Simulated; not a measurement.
**Single-point calculation of NiGeSi**

The run: single-point calculation of NiGeSi (slab, 3 atoms in the cell). Method and program: DFT PBE+D3(BJ), scalar-relativistic, plane waves, PAW, PAW set soft_1, spin-polarised.

Figures and captions count atoms from 1; the log counts them from 0 in places.

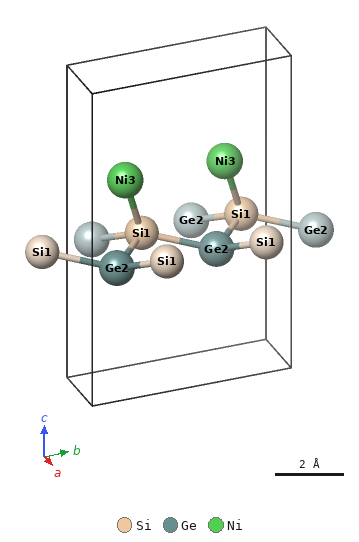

**Figure 1.** The structure (ball-and-stick view of the 1 × 2 repeat of the cell, with the vacuum cut short, seen slightly off an axis; neighbours outside the cell are drawn fainter; atoms are numbered from 1 in the order of the input). An atom can appear more than once, as a periodic image.

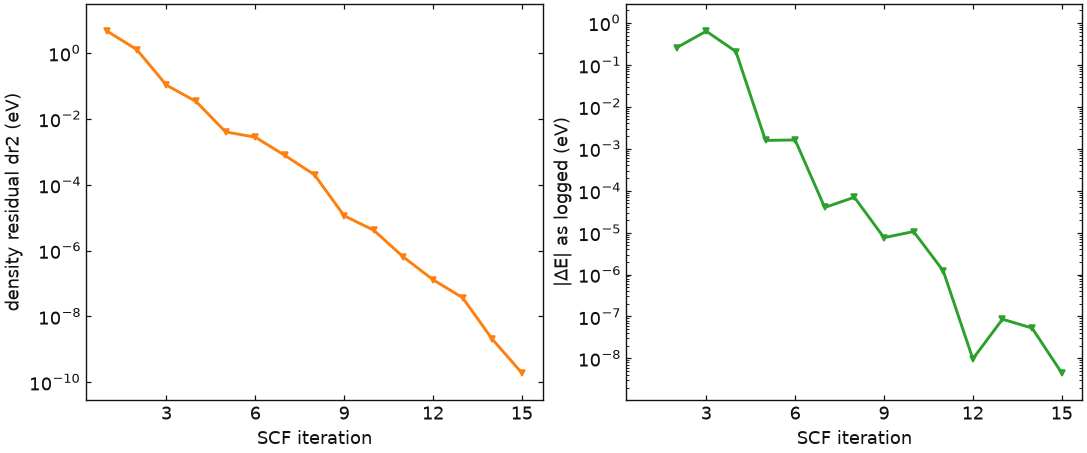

**Figure 2.** Convergence of the self-consistent field: density residual dr2 and size of the energy change against the SCF iteration. The residual falls at every step.

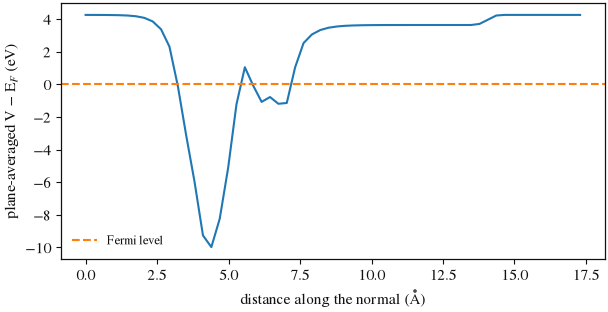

**Figure 3.** Plane average of the electrostatic potential energy of an electron across the cell, from the Fermi level. The vacuum level lies 3.63 eV above the Fermi level on the upper side and 4.25 eV on the lower.

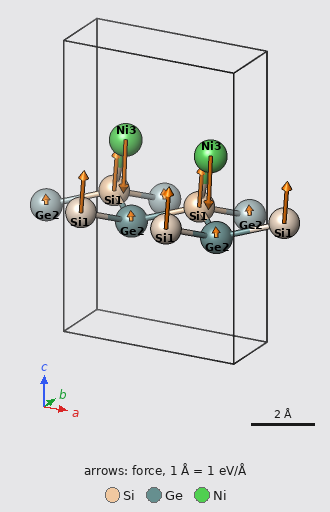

**Figure 4.** Forces on the atoms as orange arrows (ball-and-stick view of the 2 × 1 repeat of the cell, with the vacuum cut short, seen slightly off an axis; neighbours outside the cell are drawn fainter; atoms are numbered from 1 in the order of the input). The largest act on Ni3 (1.85 eV/Å); Si1 (1.53 eV/Å). The geometry is not a stationary point of this energy.

The input and output of the run follow.

**The input**
```yaml
crystal:
  lattice:
    - [3.9206517267, 0.0, 0.0]
    - [-1.9603258633, 3.3953839947, 0.0]
    - [0.0, 0.0, 17.5880094219]
  atoms:
    - { symbol: Si, position: [0.3333333333, 0.6666666667, 0.260860073] }
    - { symbol: Ge, position: [0.6666666667, 0.3333333333, 0.2274276698] }
    - { symbol: Ni, position: [0.5555555556, 0.4444444444, 0.3705939237], spin: 2.0 }
basis:
  ecutwfc: 420
kpoints:
  mp_grid: { grid: [9, 9, 1] }
hamiltonian:
  xc: pbe
  pseudopotentials: { kind: paw, paw: { folder: soft_1 } }
  dispersion: d3bj
scf:
  occupations: { method: gaussian, width: 0.1 }
output:
  forces: true
  eigenvalues: true
  populations: true
magnetization:
  spin_polarized: true
efield:
  axis: 3
  dipole_correction: true
  ramp_width: 0.04
```

Launch command:
```bash
dft run input.yaml --threads 1 --pin off --max-ram 3072MiB --backend cpu --events-out ev --progress --plain --runs-dir out
```

**What the program printed**
```
Engine: dft, aarch64-unknown-linux-gnu
Pseudopotentials: kind: paw
Pseudopotential: Si, paw, valence charge 4, recommended cutoff 420 eV (normal), [file]
Pseudopotential: Ge, paw, valence charge 14, recommended cutoff 420 eV (normal), [file]
Pseudopotential: Ni, paw, valence charge 18, recommended cutoff 420 eV (normal), [file]
Functional definition: PBE
  parameter kappa = 0.804
  parameter beta = 0.06672455060314922
  exchange = pbe_x(kappa = kappa, mu = beta*pi^2/3)
  correlation = pbe_c(beta = beta)
Crystal: 3 atoms, lattice volume = 234.134 Å³
Basis set: ecut = 420 eV, 4583 PW (Γ), exchange–correlation on 54×54×240 points (8 copies of the dense FFT grid, shifted against one another)
Bands: 23, of which v1, the nominal top of the filled ones, is band 18 counted from 1 (17 counted from 0)
Symmetry: 2 space group operations
k-points: 25 of 81 (time reversal used)
Non-local potential: Si, projectors of the file, l = 0: 2, l = 1: 2, l = 2: 1
Non-local potential: Ge, projectors of the file, l = 0: 2, l = 1: 2, l = 2: 3, l = 3: 1
Non-local potential: Ni, projectors of the file, l = 0: 3, l = 1: 2, l = 2: 3, l = 3: 1
PAW form: soft (Blöchl's): semilocal exchange-correlation on the pseudo side does not see the compensation charge
PAW one-centre angular grid: Si, 110 points (default); XC on 64 Gauss nodes
PAW one-centre angular grid: Ge, 590 points (default); XC on 64 Gauss nodes
PAW one-centre angular grid: Ni, 590 points (default); XC on 64 Gauss nodes
Initial density: superposition of atomic densities (neutral atoms: chi_scale 0, normalization atom)
Starting moments: Σ|m| = 2 μB on 1 of 3 sites
Initial wavefunctions: pseudopotential atomic-orbital guess
Functional: x = pbe(κ = 0.804, μ = 0.2195149727645171), c = pbe(β = 0.06672455060314922)
SCF iter   1: F=—  HF=-10766.832869 eV  |F-HF|=—  |Δ(HF+E_count)|=         —  Δρ=6.12e-2 (↑2.65e-2 ↓6.12e-2)  dr2=4.67e0  dr2_m=3.82e0  M=0.442 μB ∫|m|=0.732 μB  β_m=0.38  ethr=3.10e-3  p=0.000 e·Å  D=2.63e-6 V/Å  ΔV_dip=-0.00 eV  dr2_dipole=5.58e-2  V_vac-E_F(+/−)=5.73/5.73 eV  ⟨swp⟩=8.8  Hψ=6708  notcnv=0
Mixer restart at iter 1: flushing history
efield: sawtooth ramp at fractional position 0.7790 (placed from the atoms, in the widest stretch of the axis that holds none; the zero of the levels goes with the place), width 0.0400; the density the first Hamiltonian is built on has a dipole p = 0.000 e·Å; the dipole correction subtracts the counter field D = 2.63e-6 V/Å, which shifts the + side's vacuum level by -0.00 eV against the − side's; the planar-averaged density in the ramp window peaks in size at 5.9e-6 e/Å³
preconditioner: auto → LDOS  [metal: Δε(μ)=0.020 eV  Ē_g=5.810 eV  σ=0.100 eV  W_gap=0.11  n_scr=40 (ndim 8)  ℏωp=10.3 eV  f_vac=0.637  D(μ)=4.89/eV (n_scr^D=28)]
spin=Collinear: LDOS preconditioning applied to the charge; magnetization (m = ρ↑ − ρ↓) channel mixes plain (no charge-response kernel on spin).
SCF iter   2: F=—  HF=-10767.089540 eV  |F-HF|=—  |Δ(HF+E_count)|=   2.57e-1  Δρ=3.07e-2 (↑1.96e-2 ↓3.07e-2)  dr2=1.29e0  dr2_m=1.25e0  M=0.524 μB ∫|m|=0.809 μB  β_m=0.50  ethr=3.10e-3  p=0.017 e·Å  D=1.28e-2 V/Å  ΔV_dip=-0.22 eV  dr2_dipole=4.10e-2  V_vac-E_F(+/−)=5.04/5.26 eV  ⟨swp⟩=2.7  Hψ=2149  notcnv=0  defer=21
density mixer auto → msr1: a metal under ldos (density of states about μ 2.05 of a free-electron gas's, 40 screened modes)
SCF iter   3: F=—  HF=-10767.725121 eV  |F-HF|=—  |Δ(HF+E_count)|=   6.36e-1  Δρ=1.26e-2 (↑7.51e-3 ↓1.26e-2)  dr2=1.07e-1  dr2_m=2.09e-1  M=0.379 μB ∫|m|=0.643 μB  β_m=0.75  ethr=3.10e-3  p=0.034 e·Å  D=2.63e-2 V/Å  ΔV_dip=-0.46 eV  dr2_dipole=4.20e-5  V_vac-E_F(+/−)=4.12/4.58 eV  ⟨swp⟩=3.5  Hψ=2097  notcnv=0  defer=21
SCF iter   4: F=—  HF=-10767.933424 eV  |F-HF|=—  |Δ(HF+E_count)|=   2.08e-1  Δρ=4.27e-3 (↑4.27e-3 ↓3.86e-3)  dr2=3.41e-2  dr2_m=3.23e-2  M=0.262 μB ∫|m|=0.482 μB  β_m=0.78  ethr=2.98e-4  p=0.041 e·Å  D=3.13e-2 V/Å  ΔV_dip=-0.55 eV  dr2_dipole=7.92e-4  V_vac-E_F(+/−)=3.77/4.32 eV  ⟨swp⟩=2.7  Hψ=2450  notcnv=0  defer=20
SCF iter   5: F=—  HF=-10767.931844 eV  |F-HF|=—  |Δ(HF+E_count)|=   1.58e-3  Δρ=1.07e-3 (↑5.89e-4 ↓1.07e-3)  dr2=4.05e-3  dr2_m=1.04e-3  M=0.239 μB ∫|m|=0.409 μB  β_m=0.85  ethr=9.48e-5  p=0.043 e·Å  D=3.35e-2 V/Å  ΔV_dip=-0.59 eV  dr2_dipole=3.03e-4  V_vac-E_F(+/−)=3.60/4.19 eV  ⟨swp⟩=2.2  Hψ=1894  notcnv=0  defer=21
SCF iter   6: F=—  HF=-10767.933464 eV  |F-HF|=—  |Δ(HF+E_count)|=   1.62e-3  Δρ=9.78e-4 (↑9.78e-4 ↓4.14e-4)  dr2=2.81e-3  dr2_m=7.86e-4  M=0.230 μB ∫|m|=0.378 μB  β_m=0.84  ethr=1.13e-5  p=0.049 e·Å  D=3.76e-2 V/Å  ΔV_dip=-0.66 eV  dr2_dipole=4.57e-4  V_vac-E_F(+/−)=3.61/4.27 eV  ⟨swp⟩=2.4  Hψ=2231  notcnv=0  defer=21
SCF iter   7: F=—  HF=-10767.933504 eV  |F-HF|=—  |Δ(HF+E_count)|=   3.98e-5  Δρ=7.03e-4 (↑1.44e-4 ↓7.03e-4)  dr2=7.83e-4  dr2_m=2.60e-4  M=0.222 μB ∫|m|=0.353 μB  β_m=0.85  ethr=7.81e-6  p=0.046 e·Å  D=3.54e-2 V/Å  ΔV_dip=-0.62 eV  dr2_dipole=6.02e-6  V_vac-E_F(+/−)=3.62/4.24 eV  ⟨swp⟩=2.6  Hψ=1943  notcnv=0  defer=21
SCF iter   8: F=—  HF=-10767.933434 eV  |F-HF|=—  |Δ(HF+E_count)|=   6.96e-5  Δρ=3.19e-4 (↑6.15e-5 ↓3.19e-4)  dr2=2.02e-4  dr2_m=7.01e-5  M=0.222 μB ∫|m|=0.348 μB  β_m=0.77  ethr=2.18e-6  p=0.046 e·Å  D=3.59e-2 V/Å  ΔV_dip=-0.63 eV  dr2_dipole=3.26e-5  V_vac-E_F(+/−)=3.62/4.25 eV  ⟨swp⟩=2.1  Hψ=1469  notcnv=0  defer=21
SCF iter   9: F=—  HF=-10767.933426 eV  |F-HF|=—  |Δ(HF+E_count)|=   7.59e-6  Δρ=8.63e-5 (↑8.63e-5 ↓7.15e-5)  dr2=1.15e-5  dr2_m=1.27e-5  M=0.221 μB ∫|m|=0.343 μB  β_m=0.79  ethr=5.60e-7  p=0.046 e·Å  D=3.55e-2 V/Å  ΔV_dip=-0.62 eV  dr2_dipole=3.82e-6  V_vac-E_F(+/−)=3.62/4.25 eV  ⟨swp⟩=2.0  Hψ=1607  notcnv=0  defer=21
SCF iter  10: F=—  HF=-10767.933437 eV  |F-HF|=—  |Δ(HF+E_count)|=   1.06e-5  Δρ=3.07e-5 (↑3.07e-5 ↓2.16e-5)  dr2=4.18e-6  dr2_m=2.75e-7  M=0.219 μB ∫|m|=0.338 μB  β_m=0.79  ethr=3.20e-8  p=0.046 e·Å  D=3.53e-2 V/Å  ΔV_dip=-0.62 eV  dr2_dipole=5.29e-9  V_vac-E_F(+/−)=3.63/4.25 eV  ⟨swp⟩=2.0  Hψ=1911  notcnv=0  defer=21
SCF iter  11: F=—  HF=-10767.933438 eV  |F-HF|=—  |Δ(HF+E_count)|=   1.23e-6  Δρ=9.14e-6 (↑9.09e-6 ↓9.14e-6)  dr2=6.41e-7  dr2_m=6.53e-8  M=0.219 μB ∫|m|=0.337 μB  β_m=0.79  ethr=1.16e-8  p=0.046 e·Å  D=3.53e-2 V/Å  ΔV_dip=-0.62 eV  dr2_dipole=1.22e-7  V_vac-E_F(+/−)=3.63/4.25 eV  ⟨swp⟩=2.3  Hψ=1681  notcnv=0  defer=21
SCF iter  12: F=—  HF=-10767.933438 eV  |F-HF|=—  |Δ(HF+E_count)|=   9.75e-9  Δρ=4.91e-6 (↑2.94e-6 ↓4.91e-6)  dr2=1.31e-7  dr2_m=1.30e-8  M=0.218 μB ∫|m|=0.337 μB  β_m=0.78  ethr=1.78e-9  p=0.046 e·Å  D=3.52e-2 V/Å  ΔV_dip=-0.62 eV  dr2_dipole=6.47e-9  V_vac-E_F(+/−)=3.63/4.25 eV  ⟨swp⟩=2.0  Hψ=1776  notcnv=0  defer=21
SCF iter  13: F=—  HF=-10767.933438 eV  |F-HF|=—  |Δ(HF+E_count)|=   8.61e-8  Δρ=3.29e-6 (↑1.72e-6 ↓3.29e-6)  dr2=3.73e-8  dr2_m=5.61e-9  M=0.218 μB ∫|m|=0.337 μB  β_m=0.74  ethr=3.64e-10  p=0.046 e·Å  D=3.52e-2 V/Å  ΔV_dip=-0.62 eV  dr2_dipole=5.52e-9  V_vac-E_F(+/−)=3.63/4.25 eV  ⟨swp⟩=2.0  Hψ=1861  notcnv=0  defer=21
SCF iter  14: F=—  HF=-10767.933438 eV  |F-HF|=—  |Δ(HF+E_count)|=   5.30e-8  Δρ=9.99e-7 (↑5.30e-7 ↓9.99e-7)  dr2=2.05e-9  dr2_m=9.53e-10  M=0.218 μB ∫|m|=0.337 μB  β_m=0.87  ethr=1.04e-10  p=0.046 e·Å  D=3.52e-2 V/Å  ΔV_dip=-0.62 eV  dr2_dipole=4.53e-10  V_vac-E_F(+/−)=3.63/4.25 eV  ⟨swp⟩=2.1  Hψ=1513  notcnv=0  defer=21
SCF iter  15: F=-10767.933438 eV  HF=-10767.933438 eV  |F-HF|=1.00e-10  |Δ(HF+E_count)|=   4.52e-9  Δρ=3.18e-7 (↑1.55e-7 ↓3.18e-7)  dr2=1.93e-10  dr2_m=7.74e-11  M=0.218 μB ∫|m|=0.337 μB  ethr=5.69e-12  p=0.045 e·Å  D=3.52e-2 V/Å  ΔV_dip=-0.62 eV  dr2_dipole=2.13e-14  V_vac-E_F(+/−)=3.63/4.25 eV  ⟨swp⟩=6.3  Hψ=4903  notcnv=0
SCF 1 converged in 15 iterations: F = -10767.933438 eV  dr2 = 1.93e-10
  greatest PAW one-centre occupation: 1.001 electrons in one spin orbital (limit 2), on the Ni atom at site 2 (counted from 0), in its partial waves of l = 1
SCF converged after 15 iterations
Magnetization: 0.2182 μB (18.1091 up, 17.8909 down)
Absolute magnetization: 0.3370 μB (∫|ρ↑−ρ↓|, with the PAW one-centre terms)
Spin contamination: 0.0143 ħ² per cell (⟨S²⟩ above its minimum at these occupations)
Per-site moments (μB) at R_I (Å): [(-0.004699034424894602, 0.9647202799136595), (-0.005722470277835082, 0.9647202799136595), (0.2533773562545204, 1.0105964391683284)]
Free energy (F): -10767.933438 eV
Harris-Foulkes:  -10767.933438 eV  (|F-HF|=1.00e-10)
Internal energy: -10767.921411 eV  (E = F + TS)
E sigma→0 (E₀):  -10767.927425 eV
Entropy (-TS):   -0.012027 eV (-4.009 meV/atom)
Fermi energy:    -0.843271 eV
Dipole field:    D = 0.035162 V/Å  (p = 0.045496 e·Å, saw-weighted, corrected)
Work function:   Φ+ = 3.6305 eV   Φ− = 4.2489 eV
Levels:          The Fermi level and band energies are counted from a zero that moves with the ramp; work functions are not
--- Per-component energies (eV) ---
  E_band       = -901.493370
  E_kinetic    = 470.860270
  E_local      = -21312.413712  (includes V_loc(G=0)·N_el)
  E_nonlocal   = 128.909581
  E_hartree    = 10485.856810
  E_xc         = -235.747183
  E_vxc        = -251.165143  (∫ρ·V_xc dr)
  E_paw        = -4190.925972  (= ΣΔE_a)
  E_vpaw       = -909.316873  (= ΣTr[D̂ρ^β])
  E_aug_tail   = 0.001000  (compensation charges beyond the density's cutoff)
  E_efield     = 0.000800  (sawtooth field / dipole correction)
  E_vefield    = -0.081102  (∫n·V_field dr)
  E_ewald      = 3886.083431
  E_disp       = -0.546435  (pairwise vdW)
  E_smearing   = -0.012027  (= −TS)
  E_closure    = -0.000000  (closes the sum)
  Σ components = -10767.933438   (vs F -10767.933438, Δ=0.00e0)
--- Forces (eV/Å), atoms counted from 1 ---
  atom   1  Si     0.36858459    -0.21280241     1.47440281
  atom   2  Ge    -0.10204165     0.05891378     0.35162429
  atom   3  Ni    -0.26653855     0.15388610    -1.82602091
  max |Σ_I F_I| component: 6.19e-6 eV/Å
--- Band table (eV; the first three rows and the last of 50) ---
  k-point 0 ↑: bands = ["-102.9317", "-63.5615", "-63.2989", "-63.2749", "-25.1651", "-25.1454", "-25.1324", "-25.1123", "-25.0954", "-12.3493", "-5.2432", "-2.6472", "-2.0999", "-2.0032", "-1.6222", "-1.5969", "-1.3835", "-1.0869", "-0.8916", "0.5283", "1.8604", "2.6021", "2.6165"]
  k-point 1 ↑: bands = ["-102.9317", "-63.5615", "-63.2989", "-63.2749", "-25.1644", "-25.1453", "-25.1328", "-25.1121", "-25.0948", "-12.2098", "-5.1568", "-3.2593", "-2.5878", "-1.9884", "-1.6740", "-1.5559", "-1.3283", "-1.2264", "-0.9216", "1.3093", "1.9546", "2.6656", "2.9052"]
  k-point 2 ↑: bands = ["-102.9317", "-63.5615", "-63.2990", "-63.2749", "-25.1626", "-25.1451", "-25.1337", "-25.1117", "-25.0933", "-11.7984", "-5.4124", "-4.2996", "-2.9302", "-1.9761", "-1.6879", "-1.5802", "-1.3845", "-1.3058", "-0.5929", "1.1535", "1.9672", "3.1266", "3.4571"]
  k-point 24 ↓: bands = ["-102.6391", "-63.2924", "-63.0565", "-62.9276", "-25.1671", "-25.1455", "-25.1361", "-25.1027", "-25.0984", "-10.3697", "-8.2066", "-3.3750", "-3.1307", "-1.9993", "-1.5209", "-1.2361", "-1.2171", "-1.0258", "-0.6934", "0.6031", "1.2146", "3.2398", "4.6495"]
--- Löwdin populations: 3 sites ---
  site symbol       q [e]    m [muB]
     0     Si      3.9616    -0.0140
     1     Ge     14.0881    -0.0180
     2     Ni     17.7070     0.2596
  spilling = 0.006756 (of n_electrons = 36.000000)
```

**Summary**

| quantity | value |
| --- | --- |
| outcome | converged |
| electrons treated | 36 |
| free energy | −10767.9334 eV |
| work function, top face | 3.63 eV |
| work function, bottom face | 4.25 eV |
| Fermi energy | −0.843 eV |
| gap on the k-point mesh | none (metallic) |
| net moment of the cell | 0.22 μB |
| integrated absolute moment | 0.34 μB |
| work function (upper face) | 3.63 eV |
| largest force (length of the vector) | 1.852 eV/Å |
| hardware | 1 thread of Arm Neoverse V2, 24 GiB of memory available, shared host |
| wall time | 36 s |
| peak memory | 0.55 GiB |

**Remarks**

The electronic state found may not be the lowest one.
